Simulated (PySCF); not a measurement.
Geometry relaxation of C$_{2}$H$_{3}$B (charge −1) (part 1 of 2)

C$_{2}$H$_{3}$B, charge −1, multiplicity 2, SMILES [BH2-]C#C, computed with MP2/def2-mTZVP, UHF (PySCF 2.14.0).

The geometry comes from this level: GFN2-xTB.

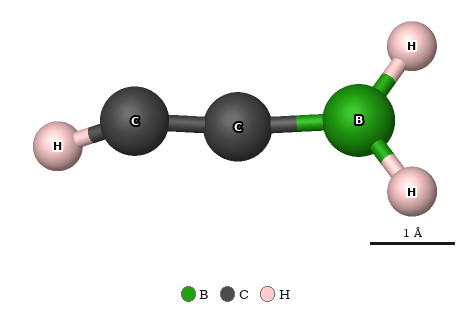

Fig. 1: The starting structure (ball-and-stick view, seen at a tilt).

Key numbers

- outcome: converged
- total energy: −102.432485 hartree
- SCF energy: −102.102594 hartree
- correlation energy: −0.329891 hartree
- basis functions: 66
- ⟨S²⟩: 0.852
- hardware: 1 thread of Arm Neoverse V1, 24 GiB of memory available, shared host
- wall time: 77 s
- peak memory: 0.33 GiB

The record of the run, not the program, notes: spin contamination. ⟨S²⟩ is 0.85 against 0.75 for a pure state: the solution is spin-contaminated.

Input file (run.py)
```python
from pyscf import gto, mp
from pyscf.geomopt.geometric_solver import kernel as optimise

molecule = gto.M(
    atom='''
B     -0.791940     0.490860    -0.562860
C      0.278910    -0.170930     0.184940
C      1.317630    -0.705910     0.621920
H     -1.626060    -0.143190    -1.186300
H     -0.929720     1.701840    -0.551890
H      1.751180    -1.172680     1.494200
''',
    spin=1,
    charge=-1,
    verbose=3,
    max_memory=1860,
    basis='def2-mtzvp',
)

mf = molecule.UHF()
mf.kernel()
if not mf.converged:
    mf = mf.newton().run(mf.mo_coeff, mf.mo_occ)
pt = mp.MP2(mf, frozen=3).run()
converged, mol_eq = optimise(pt, maxsteps=50, convergence_set='NWCHEM_LOOSE')
print('converged:', converged)
print(mol_eq.tostring())

mf.reset(mol_eq)
molecule = mol_eq
mf.kernel()
if not mf.converged:
    mf = mf.newton().run(mf.mo_coeff, mf.mo_occ)
pt = mp.MP2(mf, frozen=3).run()
e_final = pt.e_tot
print('E(%s) = %.9f' % ('MP2', e_final))
```

Launched with:
```bash
OMP_NUM_THREADS=1 python run.py
```

Output
```
WARN: HOMO -0.0652198933441568 >= LUMO -0.0652198933441568

converged SCF energy = -102.099925262574  <S^2> = 0.9441721  2S+1 = 2.1855636
E(UMP2) = -102.426258209177  E_corr = -0.3263329466025
E(SCS-UMP2) = -102.419964090243  E_corr = -0.320038827668745

#|     Arguments passed to driver run_optimizer():      |#
convergence_set           NWCHEM_LOOSE
customengine              <pyscf.geomopt.geometric_solver.PySCFEngine object>
maxiter                   50
----------------------------------------------------------
Custom engine selected.
Bonds will be generated from interatomic distances less than 1.20 times sum of covalent radii
18 internal coordinates being used (instead of 18 Cartesians)
Internal coordinate system (atoms numbered from 1):
Distance 1-2
Distance 1-4
Distance 1-5
Distance 2-3
Distance 3-6
Angle 2-1-5
Angle 4-1-5
Angle 2-3-6
LinearAngleX 1-2-3
LinearAngleY 1-2-3
Out-of-Plane 1-2-4-5
Dihedral 4-1-3-6
Dihedral 5-1-3-6
Translation-X 1-6
Translation-Y 1-6
Translation-Z 1-6
Rotation-A 1-6
Rotation-B 1-6
Rotation-C 1-6
<class 'geometric.internal.Distance'> : 5
<class 'geometric.internal.Angle'> : 3
<class 'geometric.internal.LinearAngle'> : 2
<class 'geometric.internal.OutOfPlane'> : 1
<class 'geometric.internal.Dihedral'> : 2
<class 'geometric.internal.TranslationX'> : 1
<class 'geometric.internal.TranslationY'> : 1
<class 'geometric.internal.TranslationZ'> : 1
<class 'geometric.internal.RotationA'> : 1
<class 'geometric.internal.RotationB'> : 1
<class 'geometric.internal.RotationC'> : 1
> ===== Optimization Info: ====
> Job type: Energy minimization
> Maximum number of optimization cycles: 50
> Initial / maximum trust radius (Angstrom): 0.100 / 0.300
> Convergence Criteria:
> Will converge when all 5 criteria are reached:
>  |Delta-E| < 1.00e-06
>  RMS-Grad  < 3.00e-03
>  Max-Grad  < 4.50e-03
>  RMS-Disp  < 3.60e-03
>  Max-Disp  < 5.40e-03
> === End Optimization Info ===

Geometry optimization cycle 1
Cartesian coordinates (Angstrom)
 Atom        New coordinates             dX        dY        dZ
   B  -0.791940   0.490860  -0.562860    0.000000  0.000000  0.000000
   C   0.278910  -0.170930   0.184940    0.000000  0.000000  0.000000
   C   1.317630  -0.705910   0.621920    0.000000  0.000000  0.000000
   H  -1.626060  -0.143190  -1.186300    0.000000  0.000000  0.000000
   H  -0.929720   1.701840  -0.551890    0.000000  0.000000  0.000000
   H   1.751180  -1.172680   1.494200    0.000000  0.000000  0.000000

WARN: Mole.unit (angstrom) is changed to Bohr

converged SCF energy = -102.099925262633  <S^2> = 0.94416594  2S+1 = 2.185558
E(UMP2_Scanner) = -102.426258828607  E_corr = -0.326333565974419
E(SCS-UMP2_Scanner) = -102.419964708173  E_corr = -0.320039445540596
--------------- UMP2_Scanner gradients ---------------
         x                y                z
0 B     0.0213894071    -0.0106393132     0.0085961295
1 C    -0.0481310700     0.0209759023    -0.0107125515
2 C     0.0358334831    -0.0131935844     0.0014429289
3 H    -0.0056442640    -0.0024169910    -0.0036572351
4 H    -0.0021553538     0.0067033902    -0.0006202136
5 H    -0.0012922024    -0.0014294040     0.0049509418
----------------------------------------------
cycle 1: E = -102.426258829  dE = -102.426  norm(grad) = 0.0714521
Step    0 : Gradient = 2.917e-02/5.358e-02 (rms/max) Energy = -102.4262588286
Hessian Eigenvalues: 2.30000e-02 3.13806e-02 5.00000e-02 ... 3.59769e-01 3.64401e-01 8.41829e-01

Geometry optimization cycle 2
Cartesian coordinates (Angstrom)
 Atom        New coordinates             dX        dY        dZ
   B  -0.802959   0.499721  -0.562054   -0.011019  0.008861  0.000806
   C   0.299219  -0.172295   0.174032    0.020309 -0.001365 -0.010908
   C   1.301863  -0.706198   0.629923   -0.015767 -0.000288  0.008003
   H  -1.613185  -0.143938  -1.176267    0.012875 -0.000748  0.010033
   H  -0.932821   1.695872  -0.553878   -0.003101 -0.005968 -0.001988
   H   1.747882  -1.173172   1.488254   -0.003298 -0.000492 -0.005946
converged SCF energy = -102.100823855464  <S^2> = 0.90674144  2S+1 = 2.1510383
E(UMP2_Scanner) = -102.428625792173  E_corr = -0.327801936709058
E(SCS-UMP2_Scanner) = -102.422555685301  E_corr = -0.321731829836681
--------------- UMP2_Scanner gradients ---------------
         x                y                z
0 B     0.0097144620    -0.0034595520     0.0030458697
1 C    -0.0085410439    -0.0002060694     0.0063214479
2 C     0.0043041708     0.0031513329    -0.0128244096
3 H    -0.0005513635     0.0002463246    -0.0002311591
4 H    -0.0012235181     0.0004672109    -0.0007474912
5 H    -0.0037027073    -0.0001992470     0.0044357423
----------------------------------------------
cycle 2: E = -102.428625792  dE = -0.00236696  norm(grad) = 0.0213918
Step    1 : Displace = 1.533e-02/2.310e-02 (rms/max) Trust = 1.000e-01 (=) Grad = 8.733e-03/1.389e-02 (rms/max) E (change) = -102.4286257922 (-2.367e-03) Quality = 1.309
Hessian Eigenvalues: 2.29974e-02 3.13303e-02 4.99995e-02 ... 3.35270e-01 3.60120e-01 1.14932e+00

Geometry optimization cycle 3
Cartesian coordinates (Angstrom)
 Atom        New coordinates             dX        dY        dZ
   B  -0.823883   0.507400  -0.569352   -0.020923  0.007679 -0.007298
   C   0.313863  -0.171963   0.162668    0.014644  0.000332 -0.011364
   C   1.278900  -0.711178   0.668172   -0.022963 -0.004979  0.038249
   H  -1.618401  -0.137510  -1.184792   -0.005216  0.006427 -0.008525
   H  -0.933179   1.695675  -0.558449   -0.000358 -0.000198 -0.004572
   H   1.782699  -1.182434   1.481764    0.034816 -0.009262 -0.006490
converged SCF energy = -102.101658378585  <S^2> = 0.88375868  2S+1 = 2.1295621
E(UMP2_Scanner) = -102.430330484384  E_corr = -0.328672105799753
E(SCS-UMP2_Scanner) = -102.424470146519  E_corr = -0.322811767934588
--------------- UMP2_Scanner gradients ---------------
         x                y                z
0 B    -0.0022866955     0.0020424682    -0.0019660482
1 C     0.0058237174    -0.0056499664     0.0097965031
2 C    -0.0004452309     0.0042335428    -0.0118973209
3 H     0.0018968324     0.0021768078     0.0015082309
4 H    -0.0002589899    -0.0035387100    -0.0004550689
5 H    -0.0047296334     0.0007358575     0.0030137041
----------------------------------------------
cycle 3: E = -102.430330484  dE = -0.00170469  norm(grad) = 0.0197521
Step    2 : Displace = 2.711e-02/4.480e-02 (rms/max) Trust = 1.414e-01 (+) Grad = 8.064e-03/1.272e-02 (rms/max) E (change) = -102.4303304844 (-1.705e-03) Quality = 1.494
Hessian Eigenvalues: 2.29793e-02 3.06037e-02 3.49744e-02 ... 3.59985e-01 3.95345e-01 1.16910e+00

Geometry optimization cycle 4
Cartesian coordinates (Angstrom)
 Atom        New coordinates             dX        dY        dZ
   B  -0.847629   0.521954  -0.577643   -0.023747  0.014553 -0.008291
   C   0.314696  -0.170111   0.163983    0.000832  0.001852  0.001315
   C   1.219868  -0.717917   0.744521   -0.059032 -0.006739  0.076349
   H  -1.613227  -0.146480  -1.200412    0.005175 -0.008970 -0.015619
   H  -0.928232   1.711386  -0.572622    0.004947  0.015711 -0.014173
   H   1.854524  -1.198842   1.442183    0.071826 -0.016408 -0.039581
converged SCF energy = -102.101979294223  <S^2> = 0.84611064  2S+1 = 2.0939061
E(UMP2_Scanner) = -102.431762088363  E_corr = -0.329782794140231
E(SCS-UMP2_Scanner) = -102.426294737332  E_corr = -0.324315443109579
--------------- UMP2_Scanner gradients ---------------
         x                y                z
0 B    -0.0101843072     0.0057308729    -0.0041587978
1 C     0.0211478999    -0.0118027830     0.0101692056
2 C    -0.0110788104     0.0068083983    -0.0082723559
3 H     0.0030785964     0.0010456792     0.0023383712
4 H     0.0007760601    -0.0034712627     0.0004139569
5 H    -0.0037394388     0.0016890953    -0.0004903799
----------------------------------------------
cycle 4: E = -102.431762088  dE = -0.0014316  norm(grad) = 0.0335749
Step    3 : Displace = 5.481e-02/9.663e-02 (rms/max) Trust = 2.000e-01 (+) Grad = 1.371e-02/2.627e-02 (rms/max) E (change) = -102.4317620884 (-1.432e-03) Quality = 1.068
Hessian Eigenvalues: 2.29852e-02 3.07733e-02 3.68527e-02 ... 3.60951e-01 3.95418e-01 1.14928e+00

Geometry optimization cycle 5
Cartesian coordinates (Angstrom)
 Atom        New coordinates             dX        dY        dZ
   B  -0.848193   0.514639  -0.579643   -0.000564 -0.007314 -0.002000
   C   0.299690  -0.171596   0.177738   -0.015006 -0.001485  0.013755
   C   1.214505  -0.717849   0.759582   -0.005363  0.000067  0.015061
   H  -1.624841  -0.136002  -1.217078   -0.011614  0.010478 -0.016666
   H  -0.920559   1.709134  -0.575011    0.007673 -0.002252 -0.002388
   H   1.879398  -1.198336   1.434422    0.024874  0.000506 -0.007761
converged SCF energy = -102.102452700749  <S^2> = 0.85329935  2S+1 = 2.1007611
E(UMP2_Scanner) = -102.432254206588  E_corr = -0.329801505839231
E(SCS-UMP2_Scanner) = -102.426720802301  E_corr = -0.324268101552404
--------------- UMP2_Scanner gradients ---------------
         x                y                z
0 B    -0.0065558527     0.0022373148    -0.0025377313
1 C     0.0062998732    -0.0014959434     0.0015104893
2 C    -0.0000130112    -0.0000957538    -0.0007186435
3 H     0.0007816290     0.0008805515     0.0006163939
4 H     0.0006688705    -0.0017031951     0.0003485778
5 H    -0.0011815088     0.0001770260     0.0007809138
----------------------------------------------
cycle 5: E = -102.432254207  dE = -0.000492118  norm(grad) = 0.0103166
Step    4 : Displace = 1.826e-02/2.599e-02 (rms/max) Trust = 2.828e-01 (+) Grad = 4.212e-03/7.377e-03 (rms/max) E (change) = -102.4322542066 (-4.921e-04) Quality = 1.320
Hessian Eigenvalues: 2.29839e-02 3.05954e-02 3.57703e-02 ... 3.33227e-01 3.67620e-01 1.33630e+00

Geometry optimization cycle 6
Cartesian coordinates (Angstrom)
 Atom        New coordinates             dX        dY        dZ
   B  -0.843104   0.517317  -0.576943    0.005089  0.002678  0.002699
   C   0.278114  -0.171456   0.197230   -0.021576  0.000139  0.019492
   C   1.199474  -0.718120   0.772697   -0.015031 -0.000271  0.013116
   H  -1.613345  -0.143096  -1.220239    0.011497 -0.007094 -0.003161
   H  -0.918941   1.716998  -0.585267    0.001617  0.007864 -0.010256
   H   1.897802  -1.201653   1.412531    0.018404 -0.003316 -0.021891
converged SCF energy = -102.102624189633  <S^2> = 0.85460955  2S+1 = 2.1020081
E(UMP2_Scanner) = -102.432460543572  E_corr = -0.329836353938516
E(SCS-UMP2_Scanner) = -102.426883193627  E_corr = -0.324259003993964
--------------- UMP2_Scanner gradients ---------------
         x                y                z
0 B    -0.0008874552     0.0002525518     0.0003143921
1 C    -0.0021263124     0.0013964160    -0.0024024861
2 C     0.0022923214    -0.0014369112     0.0014663299
3 H     0.0001069188    -0.0006615953    -0.0001049136
4 H     0.0002304249     0.0007787794     0.0000833225
5 H     0.0003841026    -0.0003292408     0.0006433553
----------------------------------------------
cycle 6: E = -102.432460544  dE = -0.000206337  norm(grad) = 0.00494565
Step    5 : Displace = 2.031e-02/2.908e-02 (rms/max) Trust = 3.000e-01 (+) Grad = 2.019e-03/3.499e-03 (rms/max) E (change) = -102.4324605436 (-2.063e-04) Quality = 1.071
Hessian Eigenvalues: 2.29843e-02 3.09112e-02 3.41918e-02 ... 3.45672e-01 3.66967e-01 1.38449e+00

Geometry optimization cycle 7
Cartesian coordinates (Angstrom)
 Atom        New coordinates             dX        dY        dZ
   B  -0.840182   0.512679  -0.579295    0.002922 -0.004638 -0.002352
   C   0.273728  -0.173462   0.203913   -0.004386 -0.002006  0.006683
   C   1.195876  -0.716773   0.777884   -0.003598  0.001347  0.005186
   H  -1.618189  -0.136044  -1.225296   -0.004845  0.007052 -0.005057
   H  -0.915094   1.711634  -0.584216    0.003847 -0.005364  0.001051
   H   1.903861  -1.198044   1.407019    0.006060  0.003608 -0.005512
converged SCF energy = -102.102600247966  <S^2> = 0.85219393  2S+1 = 2.0997085
E(UMP2_Scanner) = -102.432479245939  E_corr = -0.329878997973259
E(SCS-UMP2_Scanner) = -102.426907523382  E_corr = -0.324307275415569
--------------- UMP2_Scanner gradients ---------------
         x                y                z
0 B     0.0003160274    -0.0009194788     0.0005982269
1 C     0.0001445885     0.0006505843    -0.0002577997
2 C    -0.0003767079     0.0000511505     0.0000650883
3 H    -0.0003522717     0.0000709520    -0.0003804173
4 H     0.0001801588     0.0001839157     0.0000249259
5 H     0.0000882049    -0.0000371237    -0.0000500242
----------------------------------------------
cycle 7: E = -102.432479246  dE = -1.87024e-05  norm(grad) = 0.00152151
Step    6 : Displace = 7.839e-03/9.948e-03 (rms/max) Trust = 3.000e-01 (=) Grad = 6.212e-04/1.142e-03 (rms/max) E (change) = -102.4324792459 (-1.870e-05) Quality = 0.739
Hessian Eigenvalues: 2.29845e-02 2.91606e-02 3.56244e-02 ... 3.41433e-01 3.65962e-01 1.34639e+00

Geometry optimization cycle 8
Cartesian coordinates (Angstrom)
 Atom        New coordinates             dX        dY        dZ
   B  -0.838571   0.515003  -0.580495    0.001612  0.002324 -0.001200
   C   0.273934  -0.173196   0.203608    0.000206  0.000266 -0.000305
   C   1.196508  -0.717305   0.776428    0.000633 -0.000532 -0.001456
   H  -1.615576  -0.138076  -1.221916    0.002613 -0.002032  0.003380
   H  -0.918227   1.713100  -0.585187   -0.003133  0.001465 -0.000971
   H   1.901931  -1.199535   1.407573   -0.001930 -0.001491  0.000553
converged SCF energy = -102.102597644486  <S^2> = 0.85244861  2S+1 = 2.0999511
E(UMP2_Scanner) = -102.432492015406  E_corr = -0.329894370919404
E(SCS-UMP2_Scanner) = -102.426916148961  E_corr = -0.324318504474751
--------------- UMP2_Scanner gradients ---------------
         x                y                z
0 B     0.0001450699    -0.0002337327     0.0003442600
1 C    -0.0002388025     0.0002140406    -0.0002519291
2 C     0.0000488057    -0.0000460487     0.0000478566
3 H     0.0000248321     0.0000188221    -0.0000667410
4 H     0.0000451138     0.0000256913    -0.0000507951
5 H    -0.0000250192     0.0000212273    -0.0000226515
----------------------------------------------
cycle 8: E = -102.432492015  dE = -1.27695e-05  norm(grad) = 0.000616103
Step    7 : Displace = 2.999e-03/4.722e-03 (rms/max) Trust = 3.000e-01 (=) Grad = 2.515e-04/4.407e-04 (rms/max) E (change) = -102.4324920154 (-1.277e-05) Quality = 2.588
Hessian Eigenvalues: 2.29748e-02 2.38838e-02 3.74207e-02 ... 3.55920e-01 3.73231e-01 1.34843e+00

Geometry optimization cycle 9
Cartesian coordinates (Angstrom)
 Atom        New coordinates             dX        dY        dZ
   B  -0.837424   0.515704  -0.582367    0.001147  0.000702 -0.001873
   C   0.274511  -0.173267   0.203331    0.000576 -0.000071 -0.000276
   C   1.196499  -0.717563   0.776767   -0.000009 -0.000257  0.000339
   H  -1.615845  -0.138370  -1.220811   -0.000269 -0.000294  0.001105
   H  -0.919517   1.713477  -0.584862   -0.001291  0.000377  0.000325
   H   1.901776  -1.199992   1.407952   -0.000155 -0.000456  0.000379
converged SCF energy = -102.102594754447  <S^2> = 0.85240283  2S+1 = 2.0999075
E(UMP2_Scanner) = -102.432481782752  E_corr = -0.329887028305176
E(SCS-UMP2_Scanner) = -102.426910207874  E_corr = -0.324315453427525
--------------- UMP2_Scanner gradients ---------------
         x                y                z
0 B    -0.0000652172     0.0000550506     0.0001114589
1 C     0.0000258443    -0.0000658026    -0.0000413757
2 C    -0.0000214128     0.0000079820    -0.0000006718
3 H     0.0000697820     0.0000102258    -0.0000021147
4 H     0.0000011585    -0.0000239743    -0.0000549604
5 H    -0.0000101547     0.0000165185    -0.0000123363
----------------------------------------------
cycle 9: E = -102.432481783  dE = 1.02327e-05  norm(grad) = 0.00018985
Step    8 : Displace = 1.263e-03/2.287e-03 (rms/max) Trust = 3.000e-01 (=) Grad = 7.751e-05/1.404e-04 (rms/max) E (change) = -102.4324817828 (+1.023e-05) Quality = -12.555
Rejecting step - quality is lower than -1.0
Hessian Eigenvalues: 2.29748e-02 2.38838e-02 3.74207e-02 ... 3.55920e-01 3.73231e-01 1.34843e+00

Geometry optimization cycle 10
Cartesian coordinates (Angstrom)
 Atom        New coordinates             dX        dY        dZ
   B  -0.838134   0.515490  -0.581442   -0.000711 -0.000215  0.000925
   C   0.274298  -0.173268   0.203551   -0.000212 -0.000002  0.000220
   C   1.196549  -0.717499   0.776663    0.000049  0.000063 -0.000104
   H  -1.615676  -0.138264  -1.221384    0.000169  0.000107 -0.000574
   H  -0.918986   1.713402  -0.585154    0.000532 -0.000075 -0.000292
   H   1.901949  -1.199870   1.407777    0.000173  0.000122 -0.000175
converged SCF energy = -102.102595164007  <S^2> = 0.85238994  2S+1 = 2.0998952
E(UMP2_Scanner) = -102.432485823438  E_corr = -0.32989065943147
E(SCS-UMP2_Scanner) = -102.426913788976  E_corr = -0.324318624968807
--------------- UMP2_Scanner gradients ---------------
         x                y                z
0 B    -0.0000516432    -0.0000113576     0.0001677059
1 C    -0.0000065383    -0.0000013713    -0.0000808685
2 C    -0.0000074381    -0.0000044783     0.0000063120
3 H     0.0000532011     0.0000093087    -0.0000309400
4 H     0.0000193136    -0.0000037261    -0.0000563920
5 H    -0.0000068951     0.0000116246    -0.0000058173
----------------------------------------------
cycle 10: E = -102.432485823  dE = -4.04069e-06  norm(grad) = 0.000212788
Step    9 : Displace = 6.720e-04/1.142e-03 (rms/max) Trust = 6.316e-04 (x) Grad = 8.687e-05/1.758e-04 (rms/max) E (change) = -102.4324858234 (+6.192e-06) Quality = -9.415
Rejecting step - quality is lower than -1.0
Hessian Eigenvalues: 2.29748e-02 2.38838e-02 3.74207e-02 ... 3.55920e-01 3.73231e-01 1.34843e+00
```
